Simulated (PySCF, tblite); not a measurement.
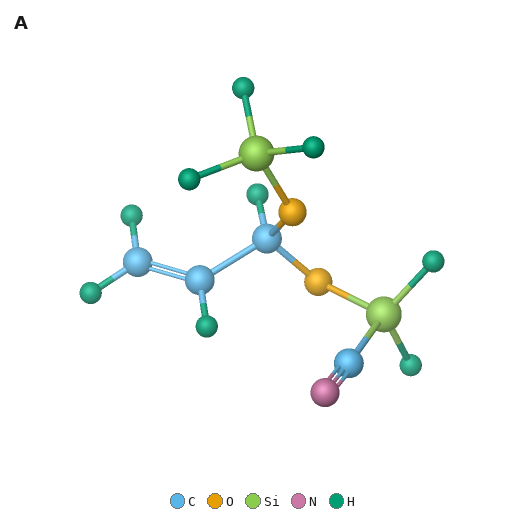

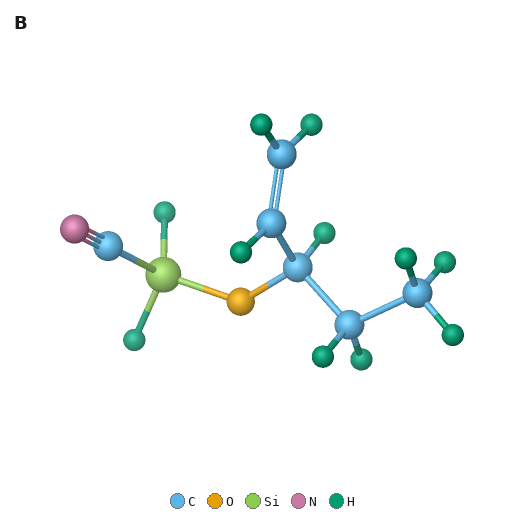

Two related species, optimised with GFN2-xTB; properties computed with PySCF 2.14.0. Both: charge 0, singlet.

> What are A and B?

A is C4H9NO2Si2 (C=C[C@@H](O[SiH3])O[SiH2]C#N), B is C6H11NOSi (C=C[C@@H](CC)O[SiH2]C#N).

Compare them. With PBE0/pcSseg-1: dipole moment (D), HOMO–LUMO gap (eV), HOMO energy (Kohn–Sham orbital) (eV), shielding of N (ppm), Hirshfeld charge of N (e), IAO charge of N (e). With GFN2-xTB: mean N–C length (Å).

| quantity | A | B |
| --- | --- | --- |
| dipole moment (D) | 3.37 | 3.48 |
| HOMO–LUMO gap (eV) | 7.61 | 7.23 |
| HOMO energy (Kohn–Sham orbital) (eV) | −8.28 | −8.10 |
| shielding of N (ppm) | −90.6 | −92.6 |
| Hirshfeld charge of N (e) | −0.20 | −0.20 |
| IAO charge of N (e) | −0.20 | −0.20 |
| mean N–C length (Å) | 1.146 | 1.146 |

Each is one conformer, and GFN2-xTB frequency runs at these geometries show minima.

The geometry is semi-empirical. Around Si such bond lengths and angles can be off by a tenth of an ångström or more and by several degrees, and values that hang on the shape move with them.

Wall-clock times with 18 to 20 atoms in the input: PBE0/pcSseg-1 NMR shielding in PySCF (2 runs), 75 to 77 s each. They ran on one thread of Arm Neoverse N1. The hosts were shared, so the times are rough.
